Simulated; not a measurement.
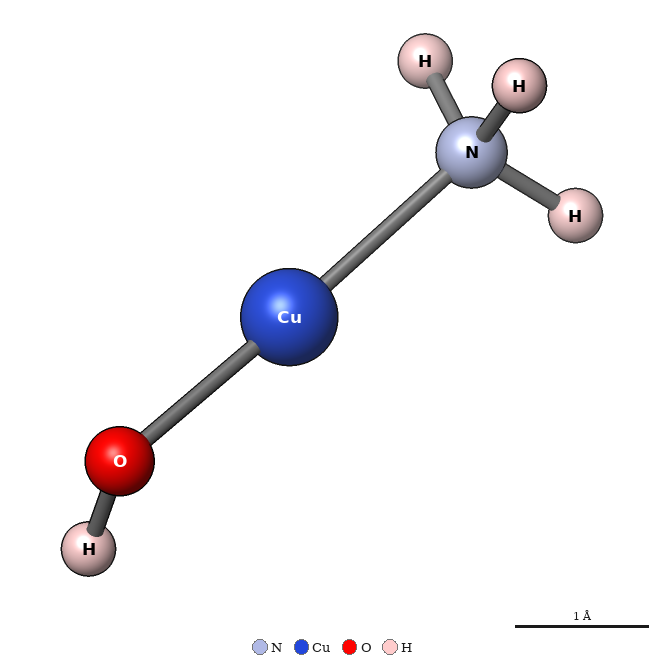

The picture shows the input geometry.

Input:

```yaml
crystal:
  periodic: [false, false, false]
  atoms:
    - {symbol: N, position_ang: [-1.047579, 0.623265, -0.200689]}
    - {symbol: Cu, position_ang: [0.643645, -0.261160, 0.032270]}
    - {symbol: O, position_ang: [2.262573, -0.991833, 0.166044]}
    - {symbol: H, position_ang: [-1.796063, -0.042421, -0.364973]}
    - {symbol: H, position_ang: [-1.020579, 1.253924, -0.996215]}
    - {symbol: H, position_ang: [-1.298276, 1.172335, 0.615485]}
    - {symbol: H, position_ang: [2.256290, -1.754100, 0.748077]}
basis:
  gaussian: {orbitals: "6-31G*"}
hamiltonian: {xc: {name: PBE}, dispersion: d3bj}
md: {timestep: 1 fs, n_steps: 50, ensemble: nvt_nose_hoover, temperature: 300, initial_velocities: maxwell_boltzmann, seed: 133}
```

Command:

```sh
dft run in.yaml --threads 4 --pin off --events-out ev --progress --plain --max-ram 10444MiB
```

Result (its end):

```
mean field -48224.69173899 eV, -1772.2247335378 hartree, gradient 9.5e-6 eV, S^2 0.000000; 1 other end points of the search recorded, 0 dependent functions left out
the calculation of the forces begins
reference -48224.69178699 eV, -1772.2247353018 hartree; 24, 24 occupied and 50, 50 virtual orbitals, 865 factors
md step    50: t =    50.00 fs  T =   292.1 K  F+E_penalty+E_count = -48224.78385649 eV  E_kin = 0.188806 eV  conserved = -48224.60009209 eV  (29 SCF iters)
Total energy: -48224.78390449 eV, -1772.2281205576 hartree
Atom 0 at    -1.030636     0.550884    -0.230414 Å, force     1.155330    -1.278853     0.869887 eV/Å
Atom 1 at     0.654091    -0.225061     0.049242 Å, force     0.416695    -0.234548    -0.074749 eV/Å
Atom 2 at     2.216871    -1.038753     0.197238 Å, force    -1.026319    -0.498153    -0.627840 eV/Å
Atom 3 at    -1.724418    -0.189900    -0.069528 Å, force    -0.272805     0.037221    -0.136090 eV/Å
Atom 4 at    -1.105180     0.879519    -1.177554 Å, force    -0.326031     0.453455    -0.937338 eV/Å
Atom 5 at    -1.238037     1.302873     0.415885 Å, force    -0.297757     0.693858     0.324247 eV/Å
Atom 6 at     2.040446    -1.887978    -0.318448 Å, force     0.350888     0.827020     0.581883 eV/Å
Dipole moment:    -1.278220     0.390922    -0.291962 e Å
```

Self-consistency was reached.

The run behind this (7 atoms in its input) took 33 s (wall time) on 4 threads of Arm Neoverse V1. The host was shared, so the time is rough. The program was a development build.
